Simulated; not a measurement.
# 1T-SiTe₂ bilayer: how its atoms lie

1T-SiTe₂ bilayer; a = 3.745 Å in the plane. This is the relaxed structure, by PBE with D4 dispersion.

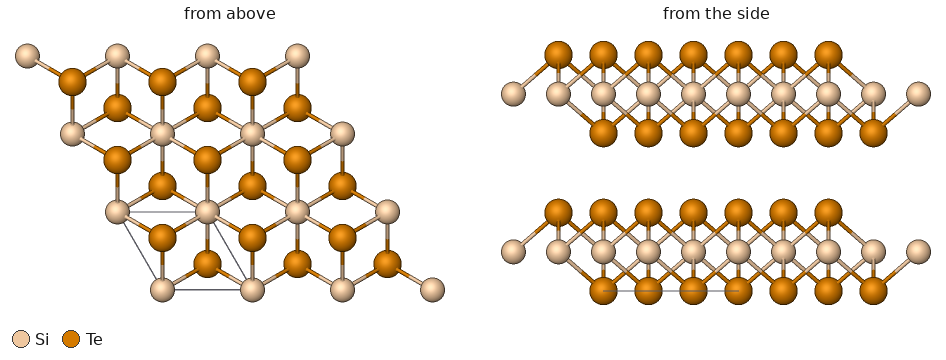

Two layers lie on one another. The gap between them, from the highest nuclei of one to the lowest of the next, measures 3.31 Å, and no bonds cross it. The closest atoms on its two sides are 3.96 Å apart. Each Si has six Te neighbours, 2.71 Å away, at the corners of an octahedron. Around each Te lie three Si, 2.71 Å away. Seen from above, the upper and lower neighbours of Si show at different places, turned by about 60°, which tells the octahedron from a prism.

Run time: 82 s on 4 threads of Intel Xeon Platinum 8259CL at 2.50GHz (Skylake/Cascade Lake), shared host (cell relaxation, PBE-D4, SiTe2, 6 atoms, k-mesh 12×12×1, cutoff 420 eV).
